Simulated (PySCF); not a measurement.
```xyz
15
charge 0, multiplicity 1
C     1.4872   -0.4709    0.0814
C     1.2607    1.0113    0.1756
S    -0.2191    1.5677    0.9975
C    -1.5300    0.7053    0.0261
C    -1.2494   -0.7737    0.0431
P     0.1574   -1.1170   -1.0846
H     1.4181   -0.8635    1.0931
H     2.4743   -0.6571   -0.4207
H     2.0425    1.6609    0.6481
H     1.1543    1.3891   -0.8201
H    -1.4083    1.1593   -0.9667
H    -2.4584    1.0197    0.5334
H    -2.0531   -1.3138   -0.4991
H    -1.2617   -1.1906    1.0841
H     0.0909   -2.5037   -0.7412
```

Geometry: a distorted geometry made from a computed GFN2-xTB structure, not a minimum.

Describe the molecule in this file.

It has 15 atoms: 4 carbon, 9 hydrogen, 1 phosphorus and 1 sulfur (C4H9PS). Its SMILES string is `C1CSCCP1`. Independent rings (smallest set): 1 of 6 members. Among its groups: thioether. Coordination: 4 C tetrahedral; 1 S bent; 1 P trigonal pyramidal.

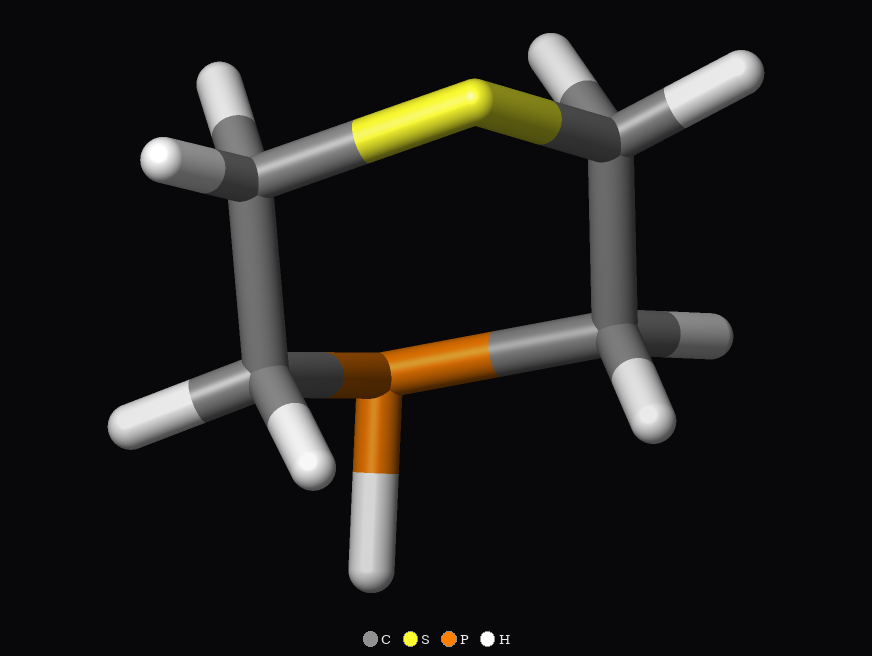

Cost: the TDDFT CAM-B3LYP/def2-SVPD run behind this (15 atoms in its input) took 80 s of wall time on one thread (processor not recorded).
